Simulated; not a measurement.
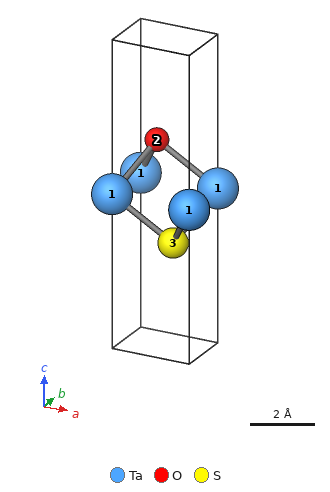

Figure 1. The input geometry (ball-and-stick view of the cell of the calculation, with the vacuum cut short, seen slightly off an axis; atoms are numbered from 1 in the order of the input). An atom can appear more than once, as a periodic image. Near neighbours in the periodic cell (some may lie outside the picture): Ta has 3 O at 2.47 Å and 3 S at 2.47 Å; O has 3 Ta at 2.47 Å; S has 3 Ta at 2.47 Å.

**TaSO: geometry relaxation (part 1 of 2)**

System: TaSO (slab, 3 atoms in the cell).
Method: DFT PBE+D3(BJ), scalar-relativistic, plane waves, PAW, no spin polarisation.

It belongs to a series of runs on one base structure; here: sheet relaxed with its cell in the plane. Figures and captions count atoms from 1; the log counts them from 0 in places.

The program's output:
```
Engine: dft, aarch64-unknown-linux-gnu
Pseudopotentials: kind: paw
Pseudopotential: Ta, paw, valence charge 13, recommended cutoff 420 eV (normal), Ta.paw
Pseudopotential: O, paw, valence charge 6, recommended cutoff 420 eV (normal), O.paw
Pseudopotential: S, paw, valence charge 6, recommended cutoff 420 eV (normal), S.paw
Functional definition: PBE
  parameter kappa = 0.804
  parameter beta = 0.06672455060314922
  exchange = pbe_x(kappa = kappa, mu = beta*pi^2/3)
  correlation = pbe_c(beta = beta)
Crystal: 3 atoms, lattice volume = 215.514 Å³
Basis set: ecut = 420 eV, 4185 PW (Γ), exchange–correlation on 48×48×288 points (8 copies of the dense FFT grid, shifted against one another)
Bands: 17, of which v1, the nominal top of the filled ones, is band 13 counted from 1 (12 counted from 0)
Symmetry: 6 space group operations
Space group: P3m1 (ITA 156), of the structure as read, at distance tolerance 6.0e-5 Å
k-points: 19 of 144 (time reversal used)
Non-local potential: Ta, projectors of the file, l = 0: 3, l = 1: 2, l = 2: 2, l = 3: 1
Non-local potential: O, projectors of the file, l = 0: 2, l = 1: 2, l = 2: 1
Non-local potential: S, projectors of the file, l = 0: 2, l = 1: 2, l = 2: 2
PAW form: soft (Blöchl's): semilocal exchange-correlation on the pseudo side does not see the compensation charge
PAW one-centre angular grid: Ta, 590 points (default); XC on 64 Gauss nodes
PAW one-centre angular grid: O, 110 points (default); XC on 64 Gauss nodes
PAW one-centre angular grid: S, 110 points (default); XC on 64 Gauss nodes
Initial density: superposition of atomic densities (neutral atoms: chi_scale 0, normalization atom), corrected by the library's trained network
Initial wavefunctions: pseudopotential atomic-orbital guess
Functional: x = pbe(κ = 0.804, μ = 0.2195149727645171), c = pbe(β = 0.06672455060314922)
SCF iter   1: F=—  HF=-11402.704025 eV  |F-HF|=—  |Δ(HF+E_count)|=         —  Δρ=2.74e-3  dr2=3.87e-2  ethr=1.77e-3  p=-0.147 e·Å  D=-1.23e-1 V/Å  ΔV_dip=2.58 eV  dr2_dipole=5.97e-4  V_vac-E_F(+/−)=7.65/5.08 eV  ⟨swp⟩=8.8  Hψ=2118  notcnv=0
efield: sawtooth ramp at fractional position 0.9800 (placed from the atoms, in the widest stretch of the axis that holds none; the zero of the levels goes with the place), width 0.0400; the density the first Hamiltonian is built on has a dipole p = -0.147 e·Å; the dipole correction subtracts the counter field D = -1.23e-1 V/Å, which shifts the + side's vacuum level by +2.58 eV against the − side's; the planar-averaged density in the ramp window peaks in size at 5.4e-6 e/Å³
preconditioner: auto → LDOS  [metal: Δε(μ)=0.023 eV  Ē_g=8.350 eV  σ=0.050 eV  W_gap=0.26  n_scr=12 (ndim 8)  ℏωp=10.4 eV  f_vac=0.710  D(μ)=3.81/eV (n_scr^D=10)  β→1.0]
SCF iter   2: F=—  HF=-11402.700339 eV  |F-HF|=—  |Δ(HF+E_count)|=   3.69e-3  Δρ=1.10e-3  dr2=3.46e-3  ethr=1.55e-4  p=-0.141 e·Å  D=-1.18e-1 V/Å  ΔV_dip=2.47 eV  dr2_dipole=9.67e-5  V_vac-E_F(+/−)=7.30/4.83 eV  ⟨swp⟩=2.8  Hψ=682  notcnv=0  defer=4
SCF iter   3: F=—  HF=-11402.700574 eV  |F-HF|=—  |Δ(HF+E_count)|=   2.36e-4  Δρ=5.36e-4  dr2=1.32e-3  ethr=1.38e-5  p=-0.143 e·Å  D=-1.20e-1 V/Å  ΔV_dip=2.51 eV  dr2_dipole=5.43e-5  V_vac-E_F(+/−)=7.29/4.78 eV  ⟨swp⟩=2.5  Hψ=531  notcnv=0  defer=4
SCF iter   4: F=—  HF=-11402.700413 eV  |F-HF|=—  |Δ(HF+E_count)|=   1.61e-4  Δρ=1.78e-4  dr2=9.68e-5  ethr=5.27e-6  p=-0.144 e·Å  D=-1.21e-1 V/Å  ΔV_dip=2.53 eV  dr2_dipole=3.86e-6  V_vac-E_F(+/−)=7.28/4.75 eV  ⟨swp⟩=2.5  Hψ=503  notcnv=0  defer=4
SCF iter   5: F=—  HF=-11402.700394 eV  |F-HF|=—  |Δ(HF+E_count)|=   1.89e-5  Δρ=5.59e-5  dr2=9.30e-6  ethr=3.87e-7  p=-0.144 e·Å  D=-1.21e-1 V/Å  ΔV_dip=2.53 eV  dr2_dipole=6.55e-7  V_vac-E_F(+/−)=7.28/4.75 eV  ⟨swp⟩=2.1  Hψ=536  notcnv=0  defer=4
SCF iter   6: F=—  HF=-11402.700397 eV  |F-HF|=—  |Δ(HF+E_count)|=   2.87e-6  Δρ=1.58e-5  dr2=8.91e-7  ethr=3.72e-8  p=-0.144 e·Å  D=-1.21e-1 V/Å  ΔV_dip=2.54 eV  dr2_dipole=7.23e-8  V_vac-E_F(+/−)=7.28/4.75 eV  ⟨swp⟩=2.6  Hψ=540  notcnv=0  defer=4
SCF iter   7: F=-11402.700398 eV  HF=-11402.700398 eV  |F-HF|=1.22e-7  |Δ(HF+E_count)|=   8.94e-7  Δρ=3.09e-6  dr2=3.37e-8  ethr=4.00e-10  p=-0.144 e·Å  D=-1.21e-1 V/Å  ΔV_dip=2.54 eV  dr2_dipole=2.25e-9  V_vac-E_F(+/−)=7.28/4.75 eV  ⟨swp⟩=7.5  Hψ=1890  notcnv=0
SCF 1 converged in 7 iterations: F = -11402.700398 eV  dr2 = 3.37e-8
  greatest PAW one-centre occupation: 0.999 electrons in one spin orbital (limit 2), on the Ta atom at site 0 (counted from 0), in its partial waves of l = 0
relax step   1: F+E_penalty+E_count = -11402.70039775 eV  Δ(F+E_penalty+E_count) = +0.000e0 eV  max|allowed force component| = 4.738e0 eV/Å  Δτ_max = 0.0000 Å  P = -5.639 GPa  Ω = 215.514 Å³  fix = [c, alpha, beta]  reactions: c -5.217 GPa  (7 SCF iters, dr2 threshold 1.00e-7 eV, accepted)
Crystal: 3 atoms, lattice volume = 210.961 Å³
Basis set: ecut = 420 eV, 4113 PW (Γ), exchange–correlation on 48×48×288 points (8 copies of the dense FFT grid, shifted against one another)
Initial density: handed on by an earlier stage of this run
Initial wavefunctions: those handed on with the density
iter 1 solved again at ethr=1.68e-3 eV; its pass at ethr=3.10e-3 eV (dr2=4.20e-1 eV) is discarded
SCF iter   1: F=—  HF=-11404.226382 eV  |F-HF|=—  |Δ(HF+E_count)|=         —  Δρ=1.37e-2  dr2=4.25e-1  ethr=1.68e-3  p=-0.141 e·Å  D=-1.21e-1 V/Å  ΔV_dip=2.54 eV  dr2_dipole=4.49e-2  V_vac-E_F(+/−)=7.08/4.54 eV  ⟨swp⟩=1.1  Hψ=2487  notcnv=0
efield: sawtooth ramp at fractional position 0.9800 (handed on by an earlier solve), width 0.0400; the density the first Hamiltonian is built on has a dipole p = -0.141 e·Å; the dipole correction subtracts the counter field D = -1.21e-1 V/Å, which shifts the + side's vacuum level by +2.54 eV against the − side's; the planar-averaged density in the ramp window peaks in size at 2.7e-6 e/Å³
preconditioner: auto → LDOS  [metal: Δε(μ)=0.017 eV  Ē_g=9.129 eV  σ=0.050 eV  W_gap=0.18  n_scr=12 (ndim 8)  ℏωp=10.5 eV  f_vac=0.715  D(μ)=3.42/eV (n_scr^D=10)  β→1.0]
SCF iter   2: F=—  HF=-11404.095108 eV  |F-HF|=—  |Δ(HF+E_count)|=   1.31e-1  Δρ=8.67e-3  dr2=1.15e-1  ethr=1.68e-3  p=-0.035 e·Å  D=-3.00e-2 V/Å  ΔV_dip=0.63 eV  dr2_dipole=2.31e-3  V_vac-E_F(+/−)=5.35/4.72 eV  ⟨swp⟩=3.0  Hψ=625  notcnv=0
SCF iter   3: F=—  HF=-11404.085132 eV  |F-HF|=—  |Δ(HF+E_count)|=   9.98e-3  Δρ=1.26e-3  dr2=9.86e-3  ethr=4.60e-4  p=-0.049 e·Å  D=-4.23e-2 V/Å  ΔV_dip=0.88 eV  dr2_dipole=1.43e-3  V_vac-E_F(+/−)=5.66/4.77 eV  ⟨swp⟩=2.4  Hψ=577  notcnv=0
SCF iter   4: F=—  HF=-11404.084533 eV  |F-HF|=—  |Δ(HF+E_count)|=   5.98e-4  Δρ=5.12e-4  dr2=1.05e-3  ethr=3.94e-5  p=-0.041 e·Å  D=-3.51e-2 V/Å  ΔV_dip=0.73 eV  dr2_dipole=1.60e-4  V_vac-E_F(+/−)=5.53/4.79 eV  ⟨swp⟩=2.0  Hψ=539  notcnv=0  defer=1
SCF iter   5: F=—  HF=-11404.084515 eV  |F-HF|=—  |Δ(HF+E_count)|=   1.88e-5  Δρ=1.33e-4  dr2=7.16e-5  ethr=4.21e-6  p=-0.038 e·Å  D=-3.24e-2 V/Å  ΔV_dip=0.68 eV  dr2_dipole=3.38e-7  V_vac-E_F(+/−)=5.49/4.81 eV  ⟨swp⟩=2.6  Hψ=574  notcnv=0  defer=1
SCF iter   6: F=—  HF=-11404.084494 eV  |F-HF|=—  |Δ(HF+E_count)|=   2.11e-5  Δρ=3.77e-5  dr2=2.64e-6  ethr=2.86e-7  p=-0.038 e·Å  D=-3.24e-2 V/Å  ΔV_dip=0.68 eV  dr2_dipole=7.61e-8  V_vac-E_F(+/−)=5.49/4.81 eV  ⟨swp⟩=2.0  Hψ=473  notcnv=0  defer=1
SCF iter   7: F=—  HF=-11404.084497 eV  |F-HF|=—  |Δ(HF+E_count)|=   3.34e-6  Δρ=1.21e-5  dr2=3.59e-7  ethr=1.20e-9  p=-0.038 e·Å  D=-3.24e-2 V/Å  ΔV_dip=0.68 eV  dr2_dipole=1.12e-8  V_vac-E_F(+/−)=5.49/4.81 eV  ⟨swp⟩=9.5  Hψ=1882  notcnv=0
SCF iter   8: F=-11404.084497 eV  HF=-11404.084497 eV  |F-HF|=4.56e-8  |Δ(HF+E_count)|=   3.96e-7  Δρ=4.19e-6  dr2=5.11e-8  ethr=1.20e-9  p=-0.038 e·Å  D=-3.25e-2 V/Å  ΔV_dip=0.68 eV  dr2_dipole=1.17e-9  V_vac-E_F(+/−)=5.49/4.81 eV  ⟨swp⟩=5.8  Hψ=1319  notcnv=0
SCF 2 converged in 8 iterations: F = -11404.084497 eV  dr2 = 5.11e-8
[... from here on the iterations of each SCF are left out, up to the last one ...]
relax step   2: F+E_penalty+E_count = -11404.08449729 eV  Δ(F+E_penalty+E_count) = -1.384e0 eV  max|allowed force component| = 2.199e0 eV/Å  Δτ_max = 0.1967 Å  P = -4.826 GPa  Ω = 210.961 Å³  energy of the carried Pulay correction = +1.762e-3 eV  fix = [c, alpha, beta]  reactions: c -3.031 GPa  (8 SCF iters, dr2 threshold 3.00e-7 eV, accepted)
Crystal: 3 atoms, lattice volume = 207.836 Å³
Basis set: ecut = 420 eV, 4065 PW (Γ), exchange–correlation on 48×48×288 points (8 copies of the dense FFT grid, shifted against one another)
efield: sawtooth ramp at fractional position 0.9800 (handed on by an earlier solve), width 0.0400; the density the first Hamiltonian is built on has a dipole p = -0.037 e·Å; the dipole correction subtracts the counter field D = -3.25e-2 V/Å, which shifts the + side's vacuum level by +0.68 eV against the − side's; the planar-averaged density in the ramp window peaks in size at 2.1e-6 e/Å³
preconditioner: auto → LDOS  [metal: Δε(μ)=0.027 eV  Ē_g=9.301 eV  σ=0.050 eV  W_gap=0.30  n_scr=12 (ndim 8)  ℏωp=10.6 eV  f_vac=0.719  D(μ)=2.96/eV (n_scr^D=10)  β→1.0]
SCF 3 converged in 6 iterations: F = -11404.257891 eV  dr2 = 5.82e-8
relax step   3: F+E_penalty+E_count = -11404.25789063 eV  Δ(F+E_penalty+E_count) = -1.734e-1 eV  max|allowed force component| = 1.843e0 eV/Å  Δτ_max = 0.0260 Å  P = -4.003 GPa  Ω = 207.836 Å³  energy of the carried Pulay correction = +2.993e-3 eV  fix = [c, alpha, beta]  reactions: c -2.088 GPa  (6 SCF iters, dr2 threshold 3.00e-7 eV, accepted)
Crystal: 3 atoms, lattice volume = 187.733 Å³
Basis set: ecut = 420 eV, 3741 PW (Γ), exchange–correlation on 48×48×288 points (8 copies of the dense FFT grid, shifted against one another)
efield: sawtooth ramp at fractional position 0.9800 (handed on by an earlier solve), width 0.0400; the density the first Hamiltonian is built on has a dipole p = -0.029 e·Å; the dipole correction subtracts the counter field D = -2.83e-2 V/Å, which shifts the + side's vacuum level by +0.59 eV against the − side's; the planar-averaged density in the ramp window peaks in size at 3.8e-6 e/Å³
preconditioner: auto → LDOS  [metal: Δε(μ)=0.042 eV  Ē_g=10.278 eV  σ=0.050 eV  W_gap=0.40  n_scr=12 (ndim 8)  ℏωp=11.2 eV  f_vac=0.715  D(μ)=3.86/eV (n_scr^D=12)  β→1.0]
SCF 4 converged in 10 iterations: F = -11404.677370 eV  dr2 = 1.93e-9
relax step   4: F+E_penalty+E_count = -11404.67737038 eV  Δ(F+E_penalty+E_count) = -4.195e-1 eV  max|allowed force component| = 1.240e0 eV/Å  Δτ_max = 0.0749 Å  P = -0.003 GPa  Ω = 187.733 Å³  energy of the carried Pulay correction = +1.137e-2 eV  fix = [c, alpha, beta]  reactions: c +0.339 GPa  (10 SCF iters, dr2 threshold 3.00e-7 eV, accepted)
Crystal: 3 atoms, lattice volume = 183.918 Å³
Basis set: ecut = 420 eV, 3621 PW (Γ), exchange–correlation on 48×48×288 points (8 copies of the dense FFT grid, shifted against one another)
efield: sawtooth ramp at fractional position 0.9800 (handed on by an earlier solve), width 0.0400; the density the first Hamiltonian is built on has a dipole p = 0.021 e·Å; the dipole correction subtracts the counter field D = 2.08e-2 V/Å, which shifts the + side's vacuum level by -0.43 eV against the − side's; the planar-averaged density in the ramp window peaks in size at 1.9e-6 e/Å³
preconditioner: auto → LDOS  [insulator: Δε(μ)=0.114 eV  Ē_g=10.313 eV  σ=0.050 eV  W_gap=0.75  n_scr=12 (ndim 8)  ℏωp=11.3 eV  f_vac=0.717  D(μ)=4.83/eV (n_scr^D=14)  ε∞_Penn≈2.2  β→1.0]
SCF 5 converged in 8 iterations: F = -11404.723084 eV  dr2 = 2.80e-7
relax step   5: F+E_penalty+E_count = -11404.72308399 eV  Δ(F+E_penalty+E_count) = -4.571e-2 eV  max|allowed force component| = 2.532e-1 eV/Å  Δτ_max = 0.0546 Å  P = +0.084 GPa  Ω = 183.918 Å³  energy of the carried Pulay correction = +1.306e-2 eV  fix = [c, alpha, beta]  reactions: c +0.179 GPa  (8 SCF iters, dr2 threshold 3.00e-7 eV, accepted)
Crystal: 3 atoms, lattice volume = 183.915 Å³
efield: sawtooth ramp at fractional position 0.9800 (handed on by an earlier solve), width 0.0400; the density the first Hamiltonian is built on has a dipole p = -0.012 e·Å; the dipole correction subtracts the counter field D = -1.17e-2 V/Å, which shifts the + side's vacuum level by +0.25 eV against the − side's; the planar-averaged density in the ramp window peaks in size at 1.5e-6 e/Å³
preconditioner: auto → LDOS  [insulator: Δε(μ)=0.093 eV  Ē_g=10.281 eV  σ=0.050 eV  W_gap=0.64  n_scr=12 (ndim 8)  ℏωp=11.3 eV  f_vac=0.717  D(μ)=4.68/eV (n_scr^D=14)  ε∞_Penn≈2.2  β→1.0]
SCF 6 converged in 6 iterations: F = -11404.724206 eV  dr2 = 5.95e-8
relax step   6: F+E_penalty+E_count = -11404.72420568 eV  Δ(F+E_penalty+E_count) = -1.122e-3 eV  max|allowed force component| = 4.564e-2 eV/Å  Δτ_max = 0.0067 Å  P = -0.027 GPa  Ω = 183.915 Å³  energy of the carried Pulay correction = +1.306e-2 eV  fix = [c, alpha, beta]  reactions: c -0.038 GPa  (6 SCF iters, dr2 threshold 3.00e-7 eV, accepted)
Crystal: 3 atoms, lattice volume = 183.983 Å³
efield: sawtooth ramp at fractional position 0.9800 (handed on by an earlier solve), width 0.0400; the density the first Hamiltonian is built on has a dipole p = -0.009 e·Å; the dipole correction subtracts the counter field D = -8.44e-3 V/Å, which shifts the + side's vacuum level by +0.18 eV against the − side's; the planar-averaged density in the ramp window peaks in size at 1.6e-6 e/Å³
preconditioner: auto → LDOS  [insulator: Δε(μ)=0.098 eV  Ē_g=10.286 eV  σ=0.050 eV  W_gap=0.65  n_scr=12 (ndim 8)  ℏωp=11.3 eV  f_vac=0.717  D(μ)=4.69/eV (n_scr^D=14)  ε∞_Penn≈2.2  β→1.0]
SCF 7 converged in 5 iterations: F = -11404.724238 eV  dr2 = 9.88e-8
relax step   7: F+E_penalty+E_count = -11404.72423835 eV  Δ(F+E_penalty+E_count) = -3.266e-5 eV  max|allowed force component| = 1.093e-2 eV/Å  Δτ_max = 0.0027 Å  P = +0.022 GPa  Ω = 183.983 Å³  energy of the carried Pulay correction = +1.303e-2 eV  fix = [c, alpha, beta]  reactions: c +0.054 GPa  (5 SCF iters, dr2 threshold 1.30e-7 eV, accepted)
Initial wavefunctions: pseudopotential atomic-orbital guess (no wavefunctions were taken with the density)
efield: sawtooth ramp at fractional position 0.9800 (handed on by an earlier solve), width 0.0400; the density the first Hamiltonian is built on has a dipole p = -0.009 e·Å; the dipole correction subtracts the counter field D = -8.41e-3 V/Å, which shifts the + side's vacuum level by +0.18 eV against the − side's; the planar-averaged density in the ramp window peaks in size at 1.6e-6 e/Å³
preconditioner: auto → LDOS  [insulator: Δε(μ)=0.098 eV  Ē_g=10.287 eV  σ=0.050 eV  W_gap=0.65  n_scr=12 (ndim 8)  ℏωp=11.3 eV  f_vac=0.717  D(μ)=4.69/eV (n_scr^D=14)  ε∞_Penn≈2.2  β→1.0]
SCF 8 converged in 9 iterations: F = -11404.718991 eV  dr2 = 8.89e-12
relax step   8: F+E_penalty+E_count = -11404.71899146 eV  Δ(F+E_penalty+E_count) = +5.247e-3 eV  max|allowed force component| = 1.121e-2 eV/Å  Δτ_max = 0.0000 Å  P = -0.034 GPa  Ω = 183.983 Å³  fix = [c, alpha, beta]  reactions: c +0.014 GPa  stress off target by 5.81e-2 GPa on what of the cell is left free  SCF on the basis re-selected at this cell (its energy is not comparable with the rows above)  (9 SCF iters)
basis re-selected at this cell: Δ(F+E_penalty+E_count) = +5.247e-3 eV, ΔP = -0.056 GPa vs the last step (what re-selecting the basis moved, of the pressure what is left beyond the Pulay correction that the steps carried, after the strain that the cell walked since its last selection, with what the two solves' SCF thresholds leave and, on support functions, any second-order correction that the steps lacked; it is no measure of the basis error at this ecutwfc). This SCF's stress stands 5.81e-2 GPa from its target on what of the cell is left free (relax.cell.stress_tol is 5.00e-2 GPa) and its largest allowed force component is 1.12e-2 eV/Å (relax.f_tol is 2.00e-2 eV/Å): not within both, so this SCF does not close the relaxation
Crystal: 3 atoms, lattice volume = 183.661 Å³
efield: sawtooth ramp at fractional position 0.9800 (handed on by an earlier solve), width 0.0400; the density the first Hamiltonian is built on has a dipole p = -0.009 e·Å; the dipole correction subtracts the counter field D = -8.44e-3 V/Å, which shifts the + side's vacuum level by +0.18 eV against the − side's; the planar-averaged density in the ramp window peaks in size at 1.6e-6 e/Å³
preconditioner: auto → LDOS  [insulator: Δε(μ)=0.095 eV  Ē_g=10.294 eV  σ=0.050 eV  W_gap=0.65  n_scr=12 (ndim 8)  ℏωp=11.3 eV  f_vac=0.716  D(μ)=4.69/eV (n_scr^D=14)  ε∞_Penn≈2.2  β→1.0]
SCF 9 converged in 6 iterations: F = -11404.719208 eV  dr2 = 4.53e-9
```

Run time: the run behind this (3 atoms in its input) took 85 s (wall time) on one thread of Arm Neoverse V1, with a peak memory of 0.42 GiB. Command: `dft run input.yaml --threads 1 --pin off --max-ram 2211MiB --backend cpu --events-out ev --progress --plain --runs-dir out`. The host was shared, so the time is rough. The program was a development build.
